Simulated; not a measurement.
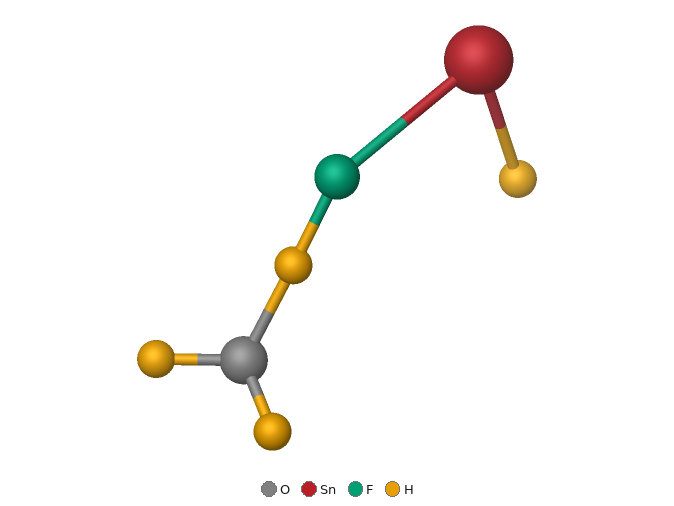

A ball-and-stick model of a molecule. Every bond is drawn as one stick, whatever its order.

Charge +1, singlet. Computed geometry: PBE0-D4/def2-TZVP optimisation. No frequency run is at hand to confirm it as a minimum.

### Count the atoms of each element.

FH4OSn(+), 7 atoms: 1 fluorine, 4 hydrogen, 1 oxygen and 1 tin.

### How many atoms are distinct by symmetry?

7: 1 O, 1 Sn, 1 F, 1 H, 1 H, 1 H, 1 H.

### What is the point group of this geometry?

C1.

Timing: the PBE0-D4/def2-TZVP run behind this (7 atoms in its input) needed 31 s (wall time) on 2 threads of Arm Neoverse V1. The host was shared with other jobs. The program was a development build.
